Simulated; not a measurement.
TiO$_{2}$: geometry relaxation (part 1 of 2)

System: TiO$_{2}$ (slab, 6 atoms in the cell).
Method: DFT PBE+D3(BJ), scalar-relativistic, plane waves, PAW, PAW set soft_1, no spin polarisation.

The input holds or restrains some coordinates. Forces given for the steps count only the free coordinates. Figures and captions count atoms from 1; the log counts them from 0 in places.

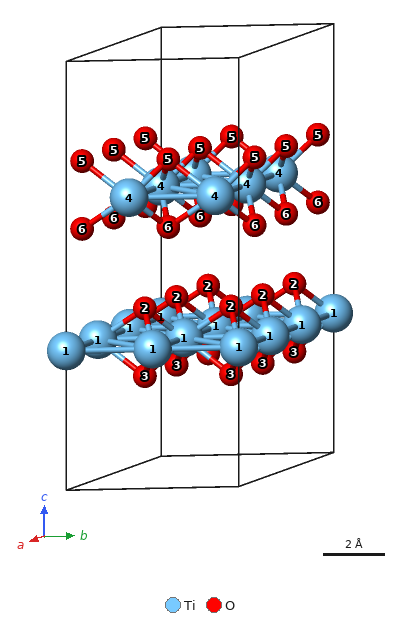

Fig. 1: The starting structure (ball-and-stick view of the 3 × 2 repeat of the cell, with the vacuum cut short, seen slightly off an axis; atoms are numbered from 1 in the order of the input). An atom can appear more than once, as a periodic image.

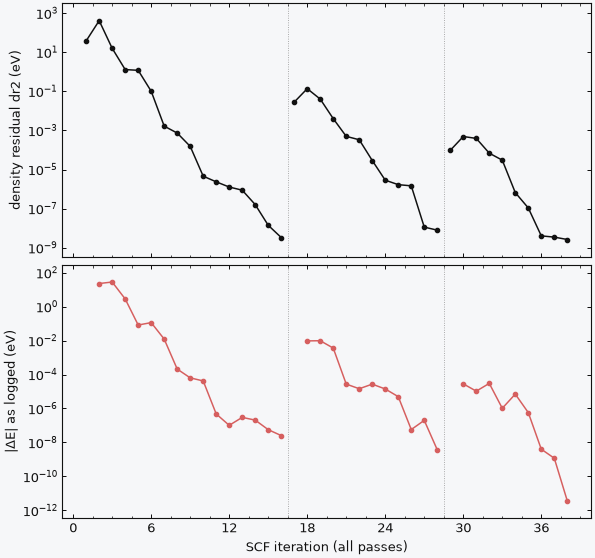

Fig. 2: Convergence of the self-consistent field: density residual dr2 and size of the energy change against the SCF iteration. The dotted lines part the SCF passes of the relaxation: geometry steps, rejected trials and re-solves on a re-selected basis. The passes take 16, 12 and 10 iterations.

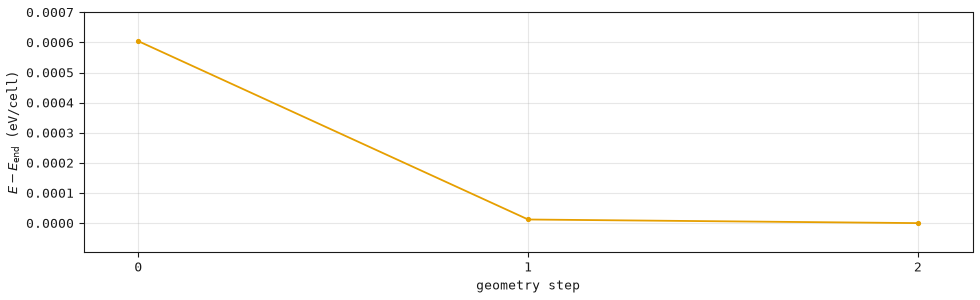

Fig. 3: Progress of the restrained relaxation, step by step (the first geometry is step 0 here and step 1 in the log).

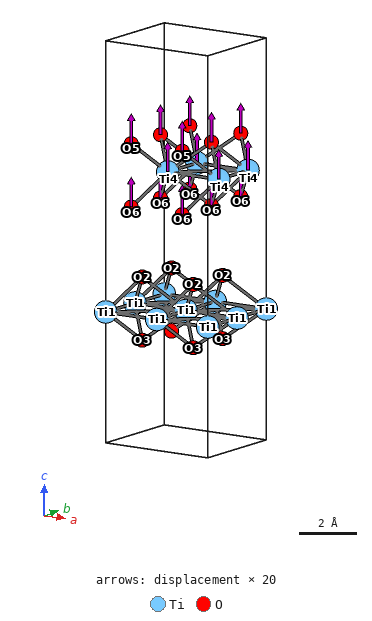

Fig. 4: The starting structure with the displacements as pink arrows, magnified 20 times (ball-and-stick view of the 2 × 2 repeat of the cell, with the vacuum cut short, seen slightly off an axis). The energy falls by 0.6 meV per cell of the calculation in 2 geometry steps. The largest force component goes from 0.013 to 0.0014 eV/Å. The largest moves, 0.054 Å, are those of Ti4, O5 and O6. Largest moves by element: O 0.054 Å, Ti 0.054 Å. The cell doesn't change. (Atoms are counted from 1 in the order of the input.)

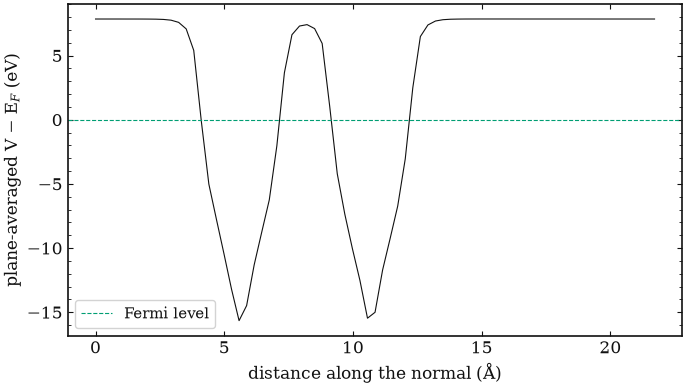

Fig. 5: Plane average of the electrostatic potential energy of an electron across the cell, from the Fermi level. The vacuum level lies 7.85 eV above the Fermi level.

The input that produced these results follows, with the program's output.

### Input
```yaml
crystal:
  lattice:
    - [2.8697746729, 0.0, 0.0]
    - [-1.4348873364, 2.4852977699, 0.0]
    - [0.0, 0.0, 22.0087359744]
  atoms:
    - { symbol: Ti, position: [0.0, 0.0, 0.2557385486] }
    - { symbol: O, position: [0.3333333333, 0.6666666667, 0.3068056381] }
    - { symbol: O, position: [0.3333333333, 0.6666666667, 0.2044642639] }
    - { symbol: Ti, position: [0.8333333333, 1.6666666667, 0.4825697904] }
    - { symbol: O, position: [0.5, 1.0, 0.5338447935] }
    - { symbol: O, position: [0.5, 1.0, 0.4315027992] }
basis:
  ecutwfc: 420
kpoints:
  mp_grid: { grid: [9, 9, 1] }
hamiltonian:
  xc: pbe
  pseudopotentials: { kind: paw, paw: { folder: soft_1 } }
  dispersion: d3bj
scf:
  occupations: { method: gaussian, width: 0.05 }
output:
  forces: true
  eigenvalues: true
relax:
  adjacent_minimum: "off"
  f_tol: 0.003
  max_steps: 20
  constraints: [{ site: 2 }, { sites: [0, 1, 3, 4, 5], fix: xy }]
efield:
  axis: 3
  dipole_correction: true
  ramp_width: 0.04
```

Command:
```bash
dft run input.yaml --threads 1 --pin off --max-ram 3072MiB --backend cpu --events-out ev --progress --plain --runs-dir out
```

### What the program printed
```
Engine: dft, x86_64-unknown-linux-gnu
Pseudopotentials: kind: paw
Pseudopotential: Ti, paw, valence charge 12, recommended cutoff 420 eV (normal), [file]
Pseudopotential: O, paw, valence charge 6, recommended cutoff 420 eV (normal), [file]
Functional definition: PBE
  parameter kappa = 0.804
  parameter beta = 0.06672455060314922
  exchange = pbe_x(kappa = kappa, mu = beta*pi^2/3)
  correlation = pbe_c(beta = beta)
Crystal: 6 atoms, lattice volume = 156.972 Å³
Basis set: ecut = 420 eV, 3085 PW (Γ), exchange–correlation on 40×40×300 points (8 copies of the dense FFT grid, shifted against one another)
Bands: 30, of which v1, the nominal top of the filled ones, is band 24 counted from 1 (23 counted from 0)
Symmetry: 2 space group operations
k-points: 25 of 81 (time reversal used)
Non-local potential: Ti, projectors of the file, l = 0: 3, l = 1: 2, l = 2: 3, l = 3: 1
Non-local potential: O, projectors of the file, l = 0: 2, l = 1: 2, l = 2: 1
PAW form: soft (Blöchl's): semilocal exchange-correlation on the pseudo side does not see the compensation charge
PAW one-centre angular grid: Ti, 590 points (default); XC on 64 Gauss nodes
PAW one-centre angular grid: O, 110 points (default); XC on 64 Gauss nodes
Initial density: superposition of atomic densities (neutral atoms: chi_scale 0, normalization atom)
Initial wavefunctions: pseudopotential atomic-orbital guess
Functional: x = pbe(κ = 0.804, μ = 0.2195149727645171), c = pbe(β = 0.06672455060314922)
SCF iter   1: F=—  HF=-7283.121110 eV  |F-HF|=—  |Δ(HF+E_count)|=         —  Δρ=1.48e-1  dr2=3.84e1  ethr=3.10e-3  p=0.000 e·Å  D=1.53e-7 V/Å  ΔV_dip=-0.00 eV  dr2_dipole=2.46e-8  V_vac-E_F(+/−)=9.81/9.81 eV  ⟨swp⟩=6.8  Hψ=3645  notcnv=0
efield: sawtooth ramp at fractional position 0.8492 (placed from the atoms, in the widest stretch of the axis that holds none; the zero of the levels goes with the place), width 0.0400; the density the first Hamiltonian is built on has a dipole p = 0.000 e·Å; the dipole correction subtracts the counter field D = 1.53e-7 V/Å, which shifts the + side's vacuum level by -0.00 eV against the − side's; the planar-averaged density in the ramp window peaks in size at 1.3e-6 e/Å³
preconditioner: auto → none  [insulator: Δε(μ)=4.411 eV  Ē_g=12.379 eV  σ=0.050 eV  W_gap=1.00  n_scr=14 (ndim 8)  ℏωp=16.8 eV  f_vac=0.541  D(μ)=0.00/eV (n_scr^D=0)  ε∞_Penn≈2.8]
SCF iter   2: F=—  HF=-7305.957969 eV  |F-HF|=—  |Δ(HF+E_count)|=    2.28e1  Δρ=4.51e-1  dr2=4.14e2  ethr=3.10e-3  p=-0.000 e·Å  D=-1.19e-4 V/Å  ΔV_dip=0.00 eV  dr2_dipole=4.21e-5  V_vac-E_F(+/−)=9.98/9.98 eV  ⟨swp⟩=5.9  Hψ=2674  notcnv=0  defer=45  recentre
preconditioner: auto → LDOS  [metal: Δε(μ)=0.033 eV  Ē_g=7.745 eV  σ=0.050 eV  W_gap=0.35  n_scr=14 (ndim 8)  ℏωp=16.8 eV  f_vac=0.553  D(μ)=4.67/eV (n_scr^D=16)  β→1.0]
SCF iter   3: F=—  HF=-7277.971862 eV  |F-HF|=—  |Δ(HF+E_count)|=    2.80e1  Δρ=9.13e-2  dr2=1.59e1  ethr=3.10e-3  p=0.001 e·Å  D=1.19e-3 V/Å  ΔV_dip=-0.03 eV  dr2_dipole=3.35e-6  V_vac-E_F(+/−)=8.60/8.63 eV  ⟨swp⟩=5.0  Hψ=2500  notcnv=0  defer=46
SCF iter   4: F=—  HF=-7275.152749 eV  |F-HF|=—  |Δ(HF+E_count)|=    2.82e0  Δρ=2.49e-2  dr2=1.30e0  ethr=3.10e-3  p=-0.000 e·Å  D=-1.92e-4 V/Å  ΔV_dip=0.00 eV  dr2_dipole=5.93e-6  V_vac-E_F(+/−)=7.55/7.55 eV  ⟨swp⟩=3.9  Hψ=1902  notcnv=0  defer=46
SCF iter   5: F=—  HF=-7275.070548 eV  |F-HF|=—  |Δ(HF+E_count)|=   8.22e-2  Δρ=1.79e-2  dr2=1.19e0  ethr=2.71e-3  p=0.004 e·Å  D=4.57e-3 V/Å  ΔV_dip=-0.10 eV  dr2_dipole=1.01e-3  V_vac-E_F(+/−)=8.13/8.23 eV  ⟨swp⟩=2.8  Hψ=1170  notcnv=0  defer=49
SCF iter   6: F=—  HF=-7274.956917 eV  |F-HF|=—  |Δ(HF+E_count)|=   1.14e-1  Δρ=6.98e-3  dr2=1.01e-1  ethr=2.49e-3  p=0.000 e·Å  D=3.83e-4 V/Å  ΔV_dip=-0.01 eV  dr2_dipole=3.63e-8  V_vac-E_F(+/−)=7.70/7.71 eV  ⟨swp⟩=2.0  Hψ=1013  notcnv=0  defer=49
SCF iter   7: F=—  HF=-7274.944690 eV  |F-HF|=—  |Δ(HF+E_count)|=   1.22e-2  Δρ=1.22e-3  dr2=1.66e-3  ethr=2.10e-4  p=0.000 e·Å  D=3.81e-4 V/Å  ΔV_dip=-0.01 eV  dr2_dipole=5.28e-6  V_vac-E_F(+/−)=7.83/7.84 eV  ⟨swp⟩=3.9  Hψ=1576  notcnv=0  defer=51
SCF iter   8: F=—  HF=-7274.944900 eV  |F-HF|=—  |Δ(HF+E_count)|=   2.10e-4  Δρ=5.74e-4  dr2=7.35e-4  ethr=3.46e-6  p=0.001 e·Å  D=1.14e-3 V/Å  ΔV_dip=-0.03 eV  dr2_dipole=8.99e-5  V_vac-E_F(+/−)=7.83/7.85 eV  ⟨swp⟩=2.8  Hψ=1536  notcnv=0  defer=46
SCF iter   9: F=—  HF=-7274.944836 eV  |F-HF|=—  |Δ(HF+E_count)|=   6.37e-5  Δρ=2.61e-4  dr2=1.53e-4  ethr=1.53e-6  p=0.000 e·Å  D=2.16e-4 V/Å  ΔV_dip=-0.00 eV  dr2_dipole=2.80e-6  V_vac-E_F(+/−)=7.84/7.85 eV  ⟨swp⟩=2.0  Hψ=935  notcnv=0  defer=46
SCF iter  10: F=—  HF=-7274.944794 eV  |F-HF|=—  |Δ(HF+E_count)|=   4.19e-5  Δρ=4.48e-5  dr2=4.56e-6  ethr=3.19e-7  p=0.000 e·Å  D=4.24e-4 V/Å  ΔV_dip=-0.01 eV  dr2_dipole=1.32e-6  V_vac-E_F(+/−)=7.84/7.84 eV  ⟨swp⟩=2.1  Hψ=1042  notcnv=0  defer=46
SCF iter  11: F=—  HF=-7274.944795 eV  |F-HF|=—  |Δ(HF+E_count)|=   4.78e-7  Δρ=1.93e-5  dr2=2.34e-6  ethr=9.50e-9  p=0.000 e·Å  D=3.37e-4 V/Å  ΔV_dip=-0.01 eV  dr2_dipole=8.46e-7  V_vac-E_F(+/−)=7.84/7.84 eV  ⟨swp⟩=2.6  Hψ=1283  notcnv=0  defer=46
SCF iter  12: F=—  HF=-7274.944795 eV  |F-HF|=—  |Δ(HF+E_count)|=   1.02e-7  Δρ=1.63e-5  dr2=1.27e-6  ethr=4.87e-9  p=0.000 e·Å  D=2.83e-4 V/Å  ΔV_dip=-0.01 eV  dr2_dipole=4.88e-7  V_vac-E_F(+/−)=7.84/7.84 eV  ⟨swp⟩=2.2  Hψ=997  notcnv=0  defer=47
SCF iter  13: F=—  HF=-7274.944794 eV  |F-HF|=—  |Δ(HF+E_count)|=   3.00e-7  Δρ=1.10e-5  dr2=8.76e-7  ethr=2.65e-9  p=0.000 e·Å  D=1.99e-4 V/Å  ΔV_dip=-0.00 eV  dr2_dipole=3.30e-7  V_vac-E_F(+/−)=7.84/7.84 eV  ⟨swp⟩=2.0  Hψ=974  notcnv=0  defer=46
iter 14 did not close the SCF: its close was put off until two iterations running show no level that it waits for move by more than its bar (scf_convergence_deferred on its scf_iter line)
SCF iter  14: F=-7274.944794 eV  HF=-7274.944794 eV  |F-HF|=6.53e-8  |Δ(HF+E_count)|=   2.07e-7  Δρ=6.46e-6  dr2=1.60e-7  ethr=4.69e-10  p=0.000 e·Å  D=8.96e-5 V/Å  ΔV_dip=-0.00 eV  dr2_dipole=6.52e-8  V_vac-E_F(+/−)=7.84/7.84 eV  ⟨swp⟩=12.5  Hψ=4167  notcnv=0
iter 15 did not close the SCF: its close was put off until two iterations running show no level that it waits for move by more than its bar (scf_convergence_deferred on its scf_iter line)
SCF iter  15: F=-7274.944794 eV  HF=-7274.944794 eV  |F-HF|=2.21e-8  |Δ(HF+E_count)|=   5.67e-8  Δρ=2.35e-6  dr2=1.40e-8  ethr=3.34e-10  p=0.000 e·Å  D=4.25e-6 V/Å  ΔV_dip=-0.00 eV  dr2_dipole=9.26e-10  V_vac-E_F(+/−)=7.84/7.84 eV  ⟨swp⟩=3.5  Hψ=2822  notcnv=0
SCF iter  16: F=-7274.944794 eV  HF=-7274.944794 eV  |F-HF|=6.04e-9  |Δ(HF+E_count)|=   2.54e-8  Δρ=1.25e-6  dr2=3.31e-9  ethr=2.92e-11  p=-0.000 e·Å  D=-5.62e-6 V/Å  ΔV_dip=0.00 eV  dr2_dipole=1.63e-11  V_vac-E_F(+/−)=7.84/7.84 eV  ⟨swp⟩=2.0  Hψ=2113  notcnv=0
SCF 1 converged in 16 iterations: F = -7274.944794 eV  dr2 = 3.31e-9
  greatest PAW one-centre occupation: 0.999 electrons in one spin orbital (limit 2), on the Ti atom at site 3 (counted from 0), in its partial waves of l = 0
relax step   1: F+E_penalty+E_count = -7274.94479422 eV  Δ(F+E_penalty+E_count) = +0.000e0 eV  max|allowed force component| = 1.283e-2 eV/Å  Δτ_max = 0.0000 Å  (16 SCF iters, dr2 threshold 2.25e-7 eV, accepted)
Initial density: handed on by an earlier stage of this run
Initial wavefunctions: those handed on with the density
iter 1 solved again at ethr=5.72e-5 eV; its pass at ethr=3.10e-3 eV (dr2=2.74e-2 eV) is discarded
```

Timing: the PBE+D3(BJ) relaxation behind this (6 atoms in its input) took 41 s (wall time) on one thread of Intel Xeon Platinum 8488C (Sapphire Rapids), with a peak memory of 0.47 GiB. The host was shared, and the program was a development build.
